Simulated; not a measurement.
## Sb chain started as a zigzag under tension and compression

Aim: how do moment and conductance of the Sb chain started as a zigzag follow its length?

Main program and level: unnamed code; DFT PBE, plane waves, PAW; relaxation of a chain's period, in the first sound run; inputs show where later runs differ.

## (1) Set-up

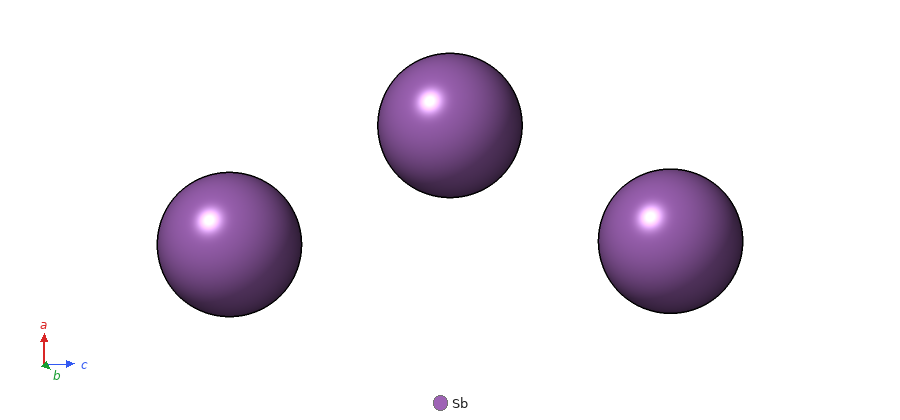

The cell as given, from the side, with the c axis across the page (antimony purple). Some periodic images of atoms are drawn too.

The cell holds 2 atoms: 2 Sb. Its edges and angles: a = 9.000 Å, b = 7.500 Å, c = 4.664 Å, α = 90.0°, β = 90.0°, γ = 90.0°. Vacuum lies along a and b. The structure's axis is c.

## (2) The relaxed wire

Band widths follow the bond lengths, so the chain is relaxed first. The atoms and the third cell vector are free; the box across stays fixed as vacuum. Moments are seeded so that a magnetic state can form if it lies lower. A Fermi-Dirac smearing is set since the result may be a metal. The pressure printed is a third of the stress's trace over the whole box, vacuum included; only the stress along the axis is relaxed.

input.yaml

```yaml
crystal:
  lattice:
    - [9.0, 0.0, 0.0]
    - [0.0, 7.5, 0.0]
    - [0.0, 0.0, 4.6637291855]
  atoms:
    - { symbol: Sb, position: [0.431118089, 0.5, 0.0], spin: 0.3 }
    - { symbol: Sb, position: [0.568881911, 0.5, 0.5], spin: 0.3 }
magnetization:
  spin_polarized: true
kpoints:
  mp_grid: { grid: [1, 1, 18] }
scf:
  occupations: { method: fermi_dirac, width: 0.05 }
hamiltonian:
  xc: pbe
relax:
  cell: { fix: [a, b, alpha, beta, gamma] }
  max_steps: 60
```

Launch:

```sh
dft run input.yaml --threads 4 --pin off --max-ram 8192MiB --backend cpu --events-out ev --progress --plain --runs-dir out
```

Numbers of over 12 decimals in the logs are rounded to 6 here.

Output:

```text
Engine: dft, aarch64-unknown-linux-gnu
Pseudopotentials: kind: paw
Pseudopotential: Sb, paw, valence charge 15, recommended cutoff 420 eV (normal), Sb.paw
Functional definition: PBE
  parameter kappa = 0.804
  parameter beta = 0.066725
  exchange = pbe_x(kappa = kappa, mu = beta*pi^2/3)
  correlation = pbe_c(beta = beta)
Crystal: 2 atoms, lattice volume = 314.802 Å³
Basis set: ecut = 420 eV, 6133 PW (Γ), exchange–correlation on 128×108×64 points (8 copies of the dense FFT grid, shifted against one another)
Bands: 20, of which v1, the nominal top of the filled ones, is band 15 counted from 1 (14 counted from 0)
Symmetry: 8 space group operations
Space group: Pmma (ITA 51), of the structure as read, at distance tolerance 6.8e-5 Å
Magnetic group: BNS 51.289 (UNI 387), of the structure as read, at distance tolerance 6.8e-5 Å
k-points: 10 of 18
Non-local potential: Sb, projectors of the file, l = 0: 2, l = 1: 2, l = 2: 2, l = 3: 2
PAW form: soft (Blöchl's): semilocal exchange-correlation on the pseudo side does not see the compensation charge
PAW one-centre angular grid: Sb, 590 points (default); XC on 64 Gauss nodes
Initial density: superposition of atomic densities (neutral atoms: chi_scale 0, normalization atom)
Starting moments: Σ|m| = 0.6 μB on 2 of 2 sites
Initial wavefunctions: pseudopotential atomic-orbital guess
Functional: x = pbe(κ = 0.804, μ = 0.219515), c = pbe(β = 0.066725)
iter 1 solved again at ethr=6.61e-4 eV; its pass at ethr=3.10e-3 eV (dr2=1.98e-1 eV) is discarded
SCF iter   1: F=—  HF=-12966.938435 eV  |F-HF|=—  |Δ(HF+E_count)|=         —  Δρ=7.76e-3 (↑7.60e-3 ↓7.76e-3)  dr2=2.03e-1  dr2_m=1.35e-1  M=0.092 μB ∫|m|=0.092 μB  β_m=0.30  ethr=6.61e-4  ⟨swp⟩=1.0  Hψ=2896  notcnv=0
preconditioner: auto → LDOS  [metal: Δε(μ)=0.085 eV  Ē_g=7.125 eV  σ=0.050 eV  W_gap=0.40  n_scr=38 (ndim 8)  ℏωp=6.2 eV  f_vac=0.646  D(μ)=2.05/eV (n_scr^D=4)]
spin=Collinear: LDOS preconditioning applied to the charge; magnetization (m = ρ↑ − ρ↓) channel mixes plain (no charge-response kernel on spin).
SCF iter   2: F=—  HF=-12966.919614 eV  |F-HF|=—  |Δ(HF+E_count)|=   1.88e-2  Δρ=5.63e-3 (↑5.28e-3 ↓5.63e-3)  dr2=1.09e-1  dr2_m=6.79e-2  M=0.071 μB ∫|m|=0.071 μB  β_m=0.30  ethr=6.61e-4  ⟨swp⟩=2.0  Hψ=463  notcnv=0
SCF iter   3: F=—  HF=-12966.893814 eV  |F-HF|=—  |Δ(HF+E_count)|=   2.58e-2  Δρ=3.74e-3 (↑3.27e-3 ↓3.74e-3)  dr2=5.43e-3  dr2_m=3.42e-2  M=0.051 μB ∫|m|=0.052 μB  β_m=0.30  ethr=3.63e-4  ⟨swp⟩=3.4  Hψ=670  notcnv=0
SCF iter   4: F=—  HF=-12966.901176 eV  |F-HF|=—  |Δ(HF+E_count)|=   7.36e-3  Δρ=2.50e-3 (↑2.41e-3 ↓2.50e-3)  dr2=1.59e-3  dr2_m=1.71e-2  M=0.043 μB ∫|m|=0.043 μB  β_m=0.30  ethr=1.81e-5  ⟨swp⟩=3.0  Hψ=821  notcnv=0
SCF iter   5: F=—  HF=-12966.903226 eV  |F-HF|=—  |Δ(HF+E_count)|=   2.05e-3  Δρ=1.78e-3 (↑1.78e-3 ↓1.67e-3)  dr2=1.19e-4  dr2_m=8.57e-3  M=0.035 μB ∫|m|=0.036 μB  β_m=0.30  ethr=5.28e-6  ⟨swp⟩=2.2  Hψ=604  notcnv=0
SCF iter   6: F=—  HF=-12966.904031 eV  |F-HF|=—  |Δ(HF+E_count)|=   8.05e-4  Δρ=1.23e-3 (↑1.22e-3 ↓1.23e-3)  dr2=1.77e-5  dr2_m=4.30e-3  M=0.030 μB ∫|m|=0.030 μB  β_m=0.30  ethr=3.96e-7  ⟨swp⟩=2.0  Hψ=744  notcnv=0
SCF iter   7: F=—  HF=-12966.904440 eV  |F-HF|=—  |Δ(HF+E_count)|=   4.09e-4  Δρ=8.73e-4 (↑8.59e-4 ↓8.73e-4)  dr2=5.00e-6  dr2_m=2.16e-3  M=0.025 μB ∫|m|=0.025 μB  β_m=0.30  ethr=5.92e-8  ⟨swp⟩=2.0  Hψ=473  notcnv=0
Mixer restart at iter 7: flushing history
spin-set hold released at iteration 7 (site moments contracting): the magnetisation degrees of freedom join the quasi-Newton model from the next iteration; the mixer history was flushed
SCF iter   8: F=—  HF=-12966.904659 eV  |F-HF|=—  |Δ(HF+E_count)|=   2.19e-4  Δρ=6.19e-4 (↑6.12e-4 ↓6.19e-4)  dr2=2.39e-6  dr2_m=1.09e-3  M=0.021 μB ∫|m|=0.021 μB  β_m=0.65  ethr=1.67e-8  ⟨swp⟩=2.5  Hψ=630  notcnv=0
SCF iter   9: F=—  HF=-12966.904945 eV  |F-HF|=—  |Δ(HF+E_count)|=   2.87e-4  Δρ=3.80e-5 (↑3.66e-5 ↓3.80e-5)  dr2=8.71e-8  dr2_m=4.00e-6  M=0.008 μB ∫|m|=0.009 μB  β_m=0.82  ethr=7.96e-9  ⟨swp⟩=3.5  Hψ=844  notcnv=0
SCF iter  10: F=—  HF=-12966.904977 eV  |F-HF|=—  |Δ(HF+E_count)|=   3.11e-5  Δρ=2.29e-5 (↑2.26e-5 ↓2.29e-5)  dr2=2.44e-8  dr2_m=1.49e-6  M=0.005 μB ∫|m|=0.006 μB  β_m=0.91  ethr=2.90e-10  ⟨swp⟩=6.0  Hψ=1541  notcnv=0
SCF iter  11: F=—  HF=-12966.904986 eV  |F-HF|=—  |Δ(HF+E_count)|=   9.11e-6  Δρ=5.42e-6 (↑4.23e-6 ↓5.42e-6)  dr2=1.51e-7  dr2_m=3.50e-8  M=0.001 μB ∫|m|=0.001 μB  β_m=0.82  ethr=8.15e-11  ⟨swp⟩=6.0  Hψ=1561  notcnv=0
SCF iter  12: F=—  HF=-12966.904986 eV  |F-HF|=—  |Δ(HF+E_count)|=   1.61e-7  Δρ=1.83e-6 (↑1.83e-6 ↓1.41e-6)  dr2=8.81e-9  dr2_m=5.92e-9  M=0.000 μB ∫|m|=0.000 μB  β_m=0.85  ethr=8.15e-11  ⟨swp⟩=2.2  Hψ=1517  notcnv=0
SCF iter  13: F=—  HF=-12966.904986 eV  |F-HF|=—  |Δ(HF+E_count)|=   3.24e-8  Δρ=4.14e-7 (↑4.14e-7 ↓3.69e-7)  dr2=7.93e-10  dr2_m=2.67e-10  M=0.000 μB ∫|m|=0.000 μB  β_m=0.78  ethr=2.94e-11  ⟨swp⟩=4.2  Hψ=1194  notcnv=0
SCF iter  14: F=-12966.904986 eV  HF=-12966.904986 eV  |F-HF|=4.73e-11  |Δ(HF+E_count)|=   1.11e-9  Δρ=7.59e-8 (↑7.59e-8 ↓7.53e-8)  dr2=3.51e-11  dr2_m=1.22e-11  M=0.000 μB ∫|m|=0.000 μB  ethr=2.64e-12  ⟨swp⟩=3.4  Hψ=971  notcnv=0
WARN: the starting moments were not kept: the SCF closed with an absolute magnetisation of 8.9e-6 μB, where they sum to 0.6 μB in size (2 sites). That is at most 0.1 of that sum. Measured as dr2_m measures the in/out step, that magnetisation stands 6.5e-12 eV from none, at or under the dr2_threshold of 1.0e-7 eV: it is no larger than a step whose dr2_m would equal this threshold. The system may hold no moment; this S [...]
SCF 1 converged in 14 iterations: F = -12966.904986 eV  dr2 = 3.51e-11
  greatest PAW one-centre occupation: 0.996 electrons in one spin orbital (limit 2), on the Sb atom at site 1 (counted from 0), in its partial waves of l = 2
relax step   1: F+E_penalty+E_count = -12966.90498585 eV  Δ(F+E_penalty+E_count) = +0.000e0 eV  max|allowed force component| = 1.535e0 eV/Å  Δτ_max = 0.0000 Å  P = +0.830 GPa  Ω = 314.802 Å³  fix = [a, b, alpha, beta, gamma]  reactions: a +0.985, b +0.201 GPa  (14 SCF iters, dr2 threshold 1.00e-7 eV, accepted)
Crystal: 2 atoms, lattice volume = 314.976 Å³
Basis set: ecut = 420 eV, 6137 PW (Γ), exchange–correlation on 128×108×64 points (8 copies of the dense FFT grid, shifted against one another)
Initial density: handed on by an earlier stage of this run
Starting moments: Σ|m| = 0.6 μB on 2 of 2 sites; this step starts from the density that it was given
Initial wavefunctions: those handed on with the density
[...]
SCF 3 converged in 8 iterations: F = -12967.589891 eV  dr2 = 2.03e-10
relax step   3: F+E_penalty+E_count = -12967.58989148 eV  Δ(F+E_penalty+E_count) = -2.257e-1 eV  max|allowed force component| = 7.176e-1 eV/Å  Δτ_max = 0.1190 Å  P = -1.039 GPa  Ω = 299.236 Å³  energy of the carried Pulay correction = +6.597e-4 eV  fix = [a, b, alpha, beta, gamma]  reactions: a -0.806, b +0.210 GPa  (8 SCF iters, dr2 threshold 2.00e-7 eV, accepted)
[...]
relax step   4: F+E_penalty+E_count = -12967.78799093 eV  Δ(F+E_penalty+E_count) = -1.981e-1 eV  max|allowed force component| = 8.496e-2 eV/Å  Δτ_max = 0.0229 Å  P = -0.340 GPa  Ω = 284.060 Å³  energy of the carried Pulay correction = +1.336e-3 eV  fix = [a, b, alpha, beta, gamma]  reactions: a -0.018, b +0.205 GPa  (8 SCF iters, dr2 threshold 2.00e-7 eV, accepted)
[...]
relax step   5: F+E_penalty+E_count = -12967.85415817 eV  Δ(F+E_penalty+E_count) = -6.617e-2 eV  max|allowed force component| = 9.803e-2 eV/Å  Δτ_max = 0.0401 Å  P = -0.043 GPa  Ω = 268.706 Å³  energy of the carried Pulay correction = +2.056e-3 eV  fix = [a, b, alpha, beta, gamma]  reactions: a -0.242, b +0.214 GPa  (7 SCF iters, dr2 threshold 2.00e-7 eV, accepted)
[...]
relax step   6: F+E_penalty+E_count = -12967.85465185 eV  Δ(F+E_penalty+E_count) = -4.937e-4 eV  max|allowed force component| = 3.000e-2 eV/Å  Δτ_max = 0.0025 Å  P = +0.009 GPa  Ω = 268.315 Å³  energy of the carried Pulay correction = +2.075e-3 eV  fix = [a, b, alpha, beta, gamma]  reactions: a -0.165, b +0.213 GPa  (6 SCF iters, dr2 threshold 2.00e-7 eV, accepted)
[...]
relax step   7: F+E_penalty+E_count = -12967.85469484 eV  Δ(F+E_penalty+E_count) = -4.299e-5 eV  max|allowed force component| = 1.104e-3 eV/Å  Δτ_max = 0.0015 Å  P = +0.027 GPa  Ω = 268.324 Å³  energy of the carried Pulay correction = +2.074e-3 eV  fix = [a, b, alpha, beta, gamma]  reactions: a -0.129, b +0.213 GPa  (5 SCF iters, dr2 threshold 5.62e-8 eV, accepted)
Basis set: ecut = 420 eV, 5267 PW (Γ), exchange–correlation on 128×108×54 points (8 copies of the dense FFT grid, shifted against one another)
Initial wavefunctions: pseudopotential atomic-orbital guess (no wavefunctions were taken with the density)
iter 1 solved again at ethr=1.01e-6 eV; its pass at ethr=3.10e-3 eV (dr2=3.04e-4 eV) is discarded
SCF iter   1: F=—  HF=-12967.853230 eV  |F-HF|=—  |Δ(HF+E_count)|=         —  Δρ=3.06e-5 (↑3.06e-5 ↓3.06e-5)  dr2=1.18e-6  dr2_m=2.85e-11  M=0.000 μB ∫|m|=0.000 μB  β_m=0.30  ethr=1.01e-6  ⟨swp⟩=3.2  Hψ=3196  notcnv=0
spin=Collinear: LDOS preconditioning applied to the charge; magnetization (m = ρ↑ − ρ↓) channel mixes plain (no charge-response kernel on spin).
SCF iter   2: F=—  HF=-12967.853236 eV  |F-HF|=—  |Δ(HF+E_count)|=   6.53e-6  Δρ=2.17e-5 (↑2.17e-5 ↓2.17e-5)  dr2=5.85e-7  dr2_m=1.43e-11  M=0.000 μB ∫|m|=0.000 μB  β_m=0.63  ethr=3.95e-9  ⟨swp⟩=2.1  Hψ=656  notcnv=0
SCF iter   3: F=—  HF=-12967.853239 eV  |F-HF|=—  |Δ(HF+E_count)|=   2.50e-6  Δρ=1.43e-6 (↑1.42e-6 ↓1.43e-6)  dr2=1.69e-8  dr2_m=6.55e-14  M=0.000 μB ∫|m|=0.000 μB  β_m=0.57  ethr=1.95e-9  ⟨swp⟩=3.0  Hψ=702  notcnv=0
SCF iter   4: F=—  HF=-12967.853239 eV  |F-HF|=—  |Δ(HF+E_count)|=  9.09e-11  Δρ=7.14e-7 (↑7.13e-7 ↓7.14e-7)  dr2=3.60e-9  dr2_m=2.77e-14  M=0.000 μB ∫|m|=0.000 μB  β_m=0.78  ethr=5.62e-11  ⟨swp⟩=3.0  Hψ=702  notcnv=0
SCF iter   5: F=—  HF=-12967.853239 eV  |F-HF|=—  |Δ(HF+E_count)|=  4.84e-10  Δρ=1.74e-7 (↑1.74e-7 ↓1.74e-7)  dr2=2.08e-10  dr2_m=5.99e-15  M=0.000 μB ∫|m|=0.000 μB  β_m=0.72  ethr=1.20e-11  ⟨swp⟩=2.0  Hψ=490  notcnv=0
SCF iter   6: F=—  HF=-12967.853239 eV  |F-HF|=—  |Δ(HF+E_count)|=  8.75e-10  Δρ=5.83e-8 (↑5.77e-8 ↓5.83e-8)  dr2=2.53e-11  dr2_m=1.75e-15  M=0.000 μB ∫|m|=0.000 μB  β_m=0.86  ethr=1.00e-12  ⟨swp⟩=2.0  Hψ=702  notcnv=0
SCF iter   7: F=-12967.853239 eV  HF=-12967.853239 eV  |F-HF|=3.64e-12  |Δ(HF+E_count)|=  2.73e-11  Δρ=1.27e-8 (↑1.26e-8 ↓1.27e-8)  dr2=2.39e-12  dr2_m=2.42e-16  M=0.000 μB ∫|m|=0.000 μB  ethr=1.00e-12  ⟨swp⟩=5.8  Hψ=1510  notcnv=0
the starting moments were not kept: the SCF closed with an absolute magnetisation of 5.3e-8 μB, where they sum to 0.6 μB in size (2 sites). That is at most 0.1 of that sum. Measured as dr2_m measures the in/out step, that magnetisation stands 1.9e-16 eV from none, at or under the dr2_threshold of 2.0e-11 eV: it is no larger than a step whose dr2_m would equal this threshold.
SCF 8 converged in 7 iterations: F = -12967.853239 eV  dr2 = 2.39e-12
relax step   8: F+E_penalty+E_count = -12967.85323887 eV  Δ(F+E_penalty+E_count) = +1.456e-3 eV  max|allowed force component| = 1.631e-3 eV/Å  Δτ_max = 0.0000 Å  P = +0.025 GPa  Ω = 268.324 Å³  fix = [a, b, alpha, beta, gamma]  reactions: a -0.130, b +0.212 GPa  stress off target by 6.07e-3 GPa on what of the cell is left free  SCF on the basis re-selected at this cell (its energy is not comparable with the rows above)  (7 SCF iters)
basis re-selected at this cell: Δ(F+E_penalty+E_count) = +1.456e-3 eV, ΔP = -0.002 GPa vs the last step (what re-selecting the basis moved, of the pressure what is left beyond the Pulay correction that the steps carried, after the strain that the cell walked since its last selection, with what the two solves' SCF thresholds leave and, on support functions, any second-order correction that the steps lacked; it is no measure of the basis error at this ecutwfc). The dense FFT grid was sized anew with the basis: this SCF ran on 64×54×27 points, the steps before it on 64×54×32, so part of this shift can come from that change (see relax.cell in the input reference). [rest of the remark cut]
SCF converged after 7 iterations
Magnetization: 0.0000 μB (15.0000 up, 15.0000 down)
Absolute magnetization: 0.0000 μB (∫|ρ↑−ρ↓|, with the PAW one-centre terms)
Spin contamination: 0.0000 ħ² per cell (⟨S²⟩ above its minimum at these occupations)
Per-site moments (μB) at R_I (Å): [(7.838920013846664e-9, 1.132545), (7.838919880999977e-9, 1.132545)]
Free energy (F): -12967.853239 eV
Harris-Foulkes:  -12967.853239 eV  (|F-HF|=3.64e-12)
Internal energy: -12967.845362 eV  (E = F + TS)
E sigma→0 (E₀):  -12967.849300 eV
Entropy (-TS):   -0.007877 eV (-3.939 meV/atom)
Fermi energy:    -1.500247 eV
--- Per-component energies (eV) ---
  E_band       = -657.146864
  E_kinetic    = 411.668555
  E_local      = -7034.766546  (includes V_loc(G=0)·N_el)
  E_nonlocal   = 724.165310
  E_hartree    = 3209.673150
  E_xc         = -274.560928
  E_vxc        = -189.123966  (∫ρ·V_xc dr)
  E_paw        = -9150.416156  (= ΣΔE_a)
  E_vpaw       = -988.436381  (= ΣTr[D̂ρ^β])
  E_aug_tail   = -0.000003  (compensation charges beyond the density's cutoff)
  E_ewald      = -853.608744
  E_smearing   = -0.007877  (= −TS)
  E_closure    = 0.000000  (closes the sum)
  Σ components = -12967.853239   (vs F -12967.853239, Δ=0.00e0)
--- Forces (eV/Å), atoms counted from 1 ---
  atom   1  Sb    -0.00163113     0.00000000     0.00000000
  atom   2  Sb     0.00163113    -0.00000000    -0.00000000
  max |Σ_I F_I| component: 4.34e-19 eV/Å
--- Stress (GPa, compression-positive) ---
       -0.129814      -0.000000       0.000000
       -0.000000       0.211843      -0.000000
        0.000000      -0.000000      -0.006074
  P = ⅓ Tr σ = 0.0253 GPa (0.253 kbar)
--- Relaxed structure (7 steps of the walk, 7 accepted, 1 SCFs on fresh bases) ---
  F+E_penalty+E_count = -12967.85323887 eV   max|allowed force component| = 1.631e-3 eV/Å   (the final SCF, on the basis selected at the relaxed cell)
  cell:  # Å, volume = 268.3241 Å³
    - [9.0, 0, 0]
    - [0, 7.5, 0]
    - [0, 0, 3.975172]
  atoms:
    - { symbol: Sb, position: [0.394772, 0.500000, 0] }
    - { symbol: Sb, position: [0.605228, 0.500000, 0.5] }
```

Wall time 18 s (4 threads of Arm Neoverse V2, shared host); peak memory 0.61 GiB; 66 s of CPU time.

Step by step:

```tsv
step	energy less that of the first step (eV)	largest force component (eV/Å)	pressure (GPa)	volume (Å³)
1	0.0000	1.5347	0.83	314.80
2	-0.4592	0.4454	-0.62	314.98
3	-0.6849	0.7176	-1.04	299.24
4	-0.8830	0.0850	-0.34	284.06
5	-0.9492	0.0980	-0.04	268.71
6	-0.9497	0.0300	0.01	268.31
7	-0.9497	0.0011	0.03	268.32
8*	-0.9483	0.0016	0.03	268.32
```

Relaxation steps marked * repeat the geometry before them on a plane-wave basis chosen anew for their cell, so energy and pressure can jump there.

Forces are held to the 8 operations that the run works with; a distortion that breaks them can't arise in this run.

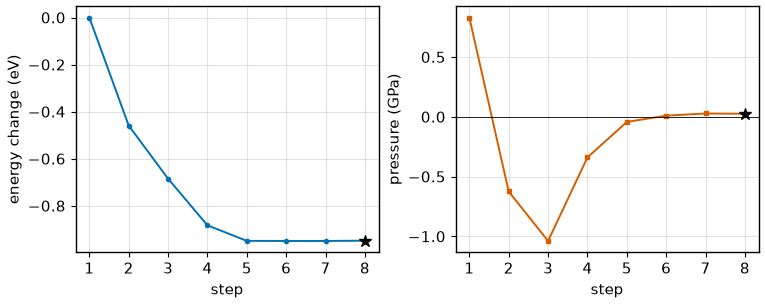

Energy and pressure along the relaxation. Stars mark steps on a basis chosen anew.

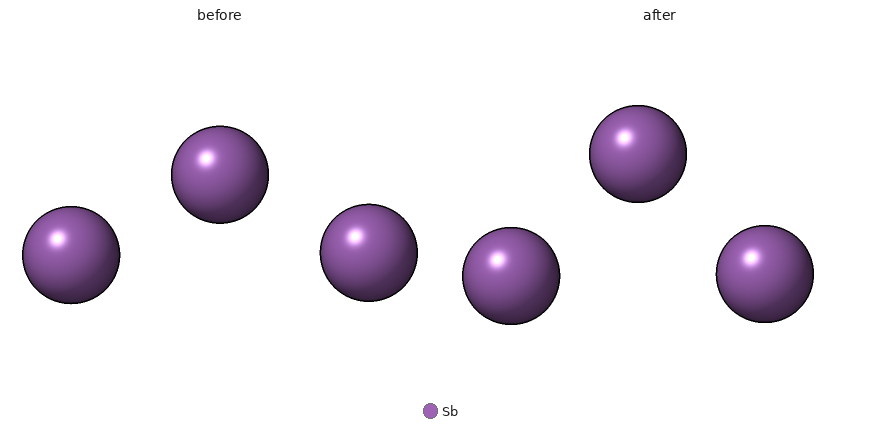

The structure before and after the relaxation, drawn at the same scale.

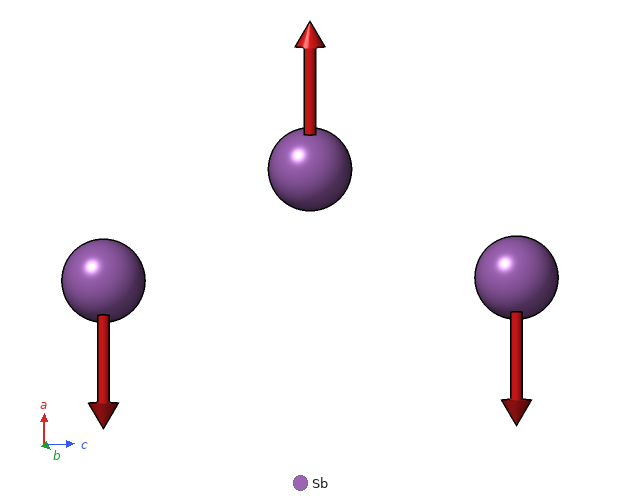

Displacements in the relaxation, exaggerated, measured against the changing cell; the longest in the cell stands for 0.33 Å. Some periodic images of atoms are drawn too.

```tsv
cell as run	before	after	change
c (Å)	4.664	3.975	-14.8 %
```

The atoms that moved most (Å, along periodic axes as changes of fractional coordinates times the final cell, across vacuum about the mean position):

```tsv
atom	dx	dy	dz	length
Sb1	-0.327	0.000	0.000	0.327
Sb2	0.327	0.000	0.000	0.327
```

Final coordinates:

```xyz
2
Lattice="9.0000 0.0000 0.0000 0.0000 7.5000 0.0000 0.0000 0.0000 3.9752" Properties=species:S:1:pos:R:3
Sb    3.5529    3.7500    0.0000
Sb    5.4471    3.7500    1.9876
```

This step gave:

- energy at zero smearing: -12967.8493 eV
- cell length along the wire: 3.975 Å

The cell's length comes to 3.975 Å with no moment. That is -15 % against the start, more than a small adjustment.

[end of part 1 of 4]

[Logs are printed without paths, hosts, clocks, repeated set-up lines and the standing remarks that a program may print on its own settings, such as how far it seeks lower states.]

[Hosts, paths, dates, database ids (printed as entryN), source tags and the programs' standing remarks are cut or masked in the printed files.]
